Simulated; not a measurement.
# One shape, several levels: triplet GeSiH4F2

We compute a comparison of 6 runs (UB3LYP/6-31G*, U-r2SCAN/def2-SVP, U-r2SCAN0/def2-SVP, U-wB97X/def2-SVP, UBHLYP/def2-SVP, UPBE-QIDH/def2-SVP) of triplet GeSiH4F2. 

The results are computed with an electronic-structure code.

77 further runs of the same task are left out: 77 set aside as unsound or not needed.

## (1) The structure to begin with

GeSiH4F2 has 8 atoms, charge 0, and is taken as a triplet. As SMILES of the parent species, `F[SiH](F)[GeH3]`. The shape is that of a PBE0-D4/def2-TZVP optimisation. That shape belongs to the parent species and isn't relaxed for this state.

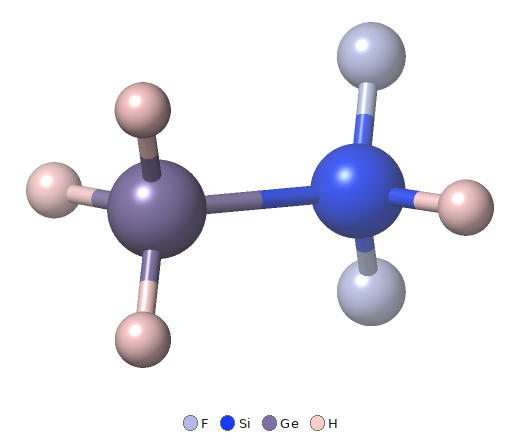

The structure, seen from a chosen angle (fluorine light blue, silicon blue, germanium purple, hydrogen pink).

## (2) The energy at UB3LYP/6-31G(d) (spherical functions) (run 1)

The input, in.yaml:

```yaml
basis:
  gaussian:
    orbitals: 6-31G_st_-spherical.json
crystal:
  periodic: [false, false, false]
  atoms:
    - {symbol: F, position_ang: [1.301800, -1.418600, 1.197400]}
    - {symbol: Si, position_ang: [1.139900, -0.126600, 0.280900]}
    - {symbol: F, position_ang: [1.983100, -0.386400, -1.044700]}
    - {symbol: Ge, position_ang: [-1.151500, 0.164400, -0.281300]}
    - {symbol: H, position_ang: [1.776500, 1.004200, 0.994900]}
    - {symbol: H, position_ang: [-1.970000, 0.389600, 0.998800]}
    - {symbol: H, position_ang: [-1.682300, -1.076600, -1.011200]}
    - {symbol: H, position_ang: [-1.305500, 1.392900, -1.190400]}
accuracy: high
total_charge: 0
output: {orbitals: {seedname: orbitals}}
hamiltonian:
  xc: {name: B3LYP}
magnetization:
  spin_polarized: true
  initial_magnetization: 2
```

The basis set 6-31G* is read from a file made from the Basis Set Exchange's data (not shown).

Command:

```bash
$ dft run in.yaml --threads 1 --pin off --max-ram 3480MiB --events-out events.jsonl --progress --plain --runs-dir runs
```

The log of the run:

```text
Warning: RAYON_NUM_THREADS=1 ignored (pool sized by the plan → 1); use --threads N
Functional definition: B3LYP
  name "B3LYP"
  parameter a0 = 0.2
  parameter ax = 0.72
  parameter ac = 0.81
  exchange = (1 - a0 - ax)*slater_x + ax*b88_x + a0*exact_x
  correlation = (1 - ac)*vwn_rpa_c + ac*lyp_c
1846 factors; integrals over basis functions are off by at most 8.4e-9 eV
mean field evaluation 1: about -69881.9937 eV, gradient 2.9e1 eV
mean field evaluation 2: about -69876.0722 eV, gradient 5.2e1 eV
mean field evaluation 4: about -69884.5032 eV, gradient 8.6e-1 eV
mean field evaluation 8: about -69884.6892 eV, gradient 1.3e-1 eV
mean field evaluation 16: about -69884.6893 eV, gradient 4.2e-4 eV
mean field evaluation 32: about -69884.6893 eV, gradient 2.8e-6 eV
mean field evaluation 64: about -69884.5812 eV, gradient 8.8e-1 eV
mean field -69884.68934623 eV, -2568.2149639301 hartree, gradient 6.8e-8 eV, S^2 2.002689; 6 other end points of the search recorded, 0 dependent functions left out
reference -69884.68939129 eV, -2568.2149655860 hartree; 35, 33 occupied and 51, 53 virtual orbitals, 1846 factors
Total energy: -69884.68939129 eV, -2568.2149655860 hartree
```

Run time: 18 s. Hardware: 1 thread of AMD EPYC 9R45 (Zen 5), shared host; peak memory 0.5 GiB.

## (3) A single-point energy at U-r2SCAN/def2-SVP (run 2)

The input, input.yaml:

```yaml
crystal:
  periodic: [false, false, false]
  atoms:
    - {symbol: F, position_ang: [1.301800, -1.418600, 1.197400]}
    - {symbol: Si, position_ang: [1.139900, -0.126600, 0.280900]}
    - {symbol: F, position_ang: [1.983100, -0.386400, -1.044700]}
    - {symbol: Ge, position_ang: [-1.151500, 0.164400, -0.281300]}
    - {symbol: H, position_ang: [1.776500, 1.004200, 0.994900]}
    - {symbol: H, position_ang: [-1.970000, 0.389600, 0.998800]}
    - {symbol: H, position_ang: [-1.682300, -1.076600, -1.011200]}
    - {symbol: H, position_ang: [-1.305500, 1.392900, -1.190400]}
basis:
  gaussian:
    orbitals: def2-SVP
magnetization:
  spin_polarized: true
  initial_magnetization: 2
hamiltonian:
  xc: {name: r2SCAN}
accuracy: high
output: {orbitals: {seedname: orbitals}}
```

Command:

```bash
$ dft run input.yaml --threads 1 --pin off --max-ram 3480MiB --events-out events.jsonl --progress --plain --runs-dir runs
```

The log of the run (excerpt; [...] marks lines left out):

```text
Warning: RAYON_NUM_THREADS=1 ignored (pool sized by the plan → 1); use --threads N
Functional definition: r2SCAN
  name "r2SCAN"
[...]
2033 factors; integrals over basis functions are off by at most 5.0e-9 eV
[...]
mean field -69874.53201663 eV, -2567.8416889523 hartree, gradient 5.1e-8 eV, S^2 2.004752; 6 other end points of the search recorded, 0 dependent functions left out
reference -69874.53201889 eV, -2567.8416890353 hartree; 35, 33 occupied and 63, 65 virtual orbitals, 2033 factors
Total energy: -69874.53201889 eV, -2567.8416890353 hartree
```

Wall time 57 s (1 thread of AMD EPYC 9R45 (Zen 5), shared host); peak memory 0.53 GiB.

Runs 3 to 5 aren't shown in full; the table further down has their settings and results.

## (4) A single-point energy at UPBE-QIDH/def2-SVP (run 6)

The input, molecule.yaml:

```yaml
basis:
  gaussian:
    orbitals: def2-SVP
crystal:
  periodic: [false, false, false]
  atoms:
    - symbol: F
      position_ang: [1.301800, -1.418600, 1.197400]
    - symbol: Si
      position_ang: [1.139900, -0.126600, 0.280900]
    - symbol: F
      position_ang: [1.983100, -0.386400, -1.044700]
    - symbol: Ge
      position_ang: [-1.151500, 0.164400, -0.281300]
    - symbol: H
      position_ang: [1.776500, 1.004200, 0.994900]
    - symbol: H
      position_ang: [-1.970000, 0.389600, 0.998800]
    - symbol: H
      position_ang: [-1.682300, -1.076600, -1.011200]
    - symbol: H
      position_ang: [-1.305500, 1.392900, -1.190400]
accuracy: high
magnetization:
  spin_polarized: true
  initial_magnetization: 2
output: {orbitals: {seedname: orbitals}}
hamiltonian:
  xc: {name: PBE-QIDH}
correlation:
  frozen_orbitals: {F: 1, Ge: 9, H: 0, Si: 5}
```

Command:

```bash
$ dft run molecule.yaml --threads 1 --pin off --max-ram 3480MiB --events-out events.jsonl --progress --plain --runs-dir runs
```

The log of the run (excerpt; [...] marks lines left out):

```text
Warning: RAYON_NUM_THREADS=1 ignored (pool sized by the plan → 1); use --threads N
Functional definition: PBE-QIDH
  name "PBE-QIDH"
[...]
2033 factors; integrals over basis functions are off by at most 5.0e-9 eV
[...]
mean field -69840.71747813 eV, -2566.5990275826 hartree, gradient 5.8e-8 eV, S^2 2.006996; 4 other end points of the search recorded, 0 dependent functions left out
16 core orbitals not correlated: weight in the atoms' cores, before any rotation towards them, 1.000 or more for the frozen orbitals, at most 0.000 for the correlated occupied ones
reference -69840.71747924 eV, -2566.5990276236 hartree; 19, 17 occupied and 63, 65 virtual orbitals, 2033 factors
second order -21.33877751 eV of doubles, -0.00000000 eV of singles
Total energy: -69847.83040508 eV, -2566.8604228267 hartree
```

Wall time 19 s (1 thread of AMD EPYC 9R45 (Zen 5), shared host); peak memory 0.61 GiB.

## (5) All runs side by side

```
run                                level  frozen core orbitals   energy (Eh)  HOMO energy (eV)   ⟨S²⟩  wall time
  1  UB3LYP/6-31G* (spherical functions)                     –  -2568.214966             -1.93  2.003       18 s
  2                    U-r2SCAN/def2-SVP                     –  -2567.841689             -1.76  2.005       57 s
  3                   U-r2SCAN0/def2-SVP                     –  -2567.786145             -2.59  2.006       35 s
  4                     U-wB97X/def2-SVP                     –  -2567.934411             -4.19  2.004       97 s
  5                      UBHLYP/def2-SVP                     –  -2567.842731             -3.00  2.006       18 s
  6                   UPBE-QIDH/def2-SVP                    16  -2566.860423             -3.77  2.007       19 s
```

## (6) Results

| quantity | value |
| --- | --- |
| run 6: total energy | -2566.86042 Eh |
| run 6: HOMO energy (SCF part's orbitals) (highest over α and β) | -3.77 eV |
| run 6: ⟨S²⟩ | 2.007 |

In words: Totals of different functionals can't be ranked against each other. All runs together took 4.1 min, the longest 97 s.
